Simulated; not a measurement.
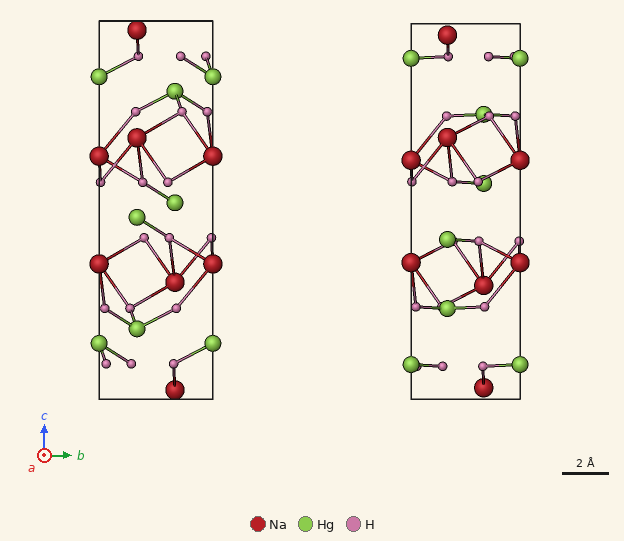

Two geometries of a crystal of NaHgH3 (built on the NaNbO3-148 type type), drawn at one scale. One is the start of a relaxation, the other its converged end. A ball-and-stick model of the conventional cell (3 times the calculation's cell), seen along the a axis. Lengths and directions refer to the drawn axes.

These are results of DFT, PBEsol, plane waves, PAW, not measurements. Settings: plane-wave cutoff 420 eV; k-point mesh 4 × 4 × 4; occupations fermi dirac; smearing width 0.03 eV; no spin polarisation; cell and atoms relaxed; force threshold 0.01 eV/Å; at most 120 steps.

Which geometry has the lower energy?

The right one is the relaxed one. Over 10 accepted moves (12 points after the start) the energy falls by 182 meV per atom. The largest force component goes from 0.5 to 0.00096 eV/Å. Pressure: −5.14 GPa at the start and −0.02 GPa at the end. The line search rejected the trial step at point 7 of the run. The SCF was repeated once at an unchanged geometry on a basis and grid sized afresh for the cell, which shifted the energy by 0.6 meV per atom at most. The largest moves relative to the cell, 0.91 Å, are those of Hg atoms. By element the largest moves are Hg 0.91 Å, H 0.11 Å, Na 0.10 Å. The drawn cell changes as follows: a = b 5.767 → 5.522 Å (−4.2 %), c 16.601 → 16.478 Å (−0.7 %); the volume changes by −9.0 %. Near-neighbour distances that change, for instance: H–Hg 2.048 → 1.759 Å, H–Na 2.521 → 2.306 Å, H–Na 2.606 → 2.573 Å. Bond angles that change, for instance: H–Hg–H 102.2° → 119.8°. The space group stays R-3 (No. 148). The run took 16 s on 4 threads of Arm Neoverse V1, on a shared host, peak memory 0.53 GiB.
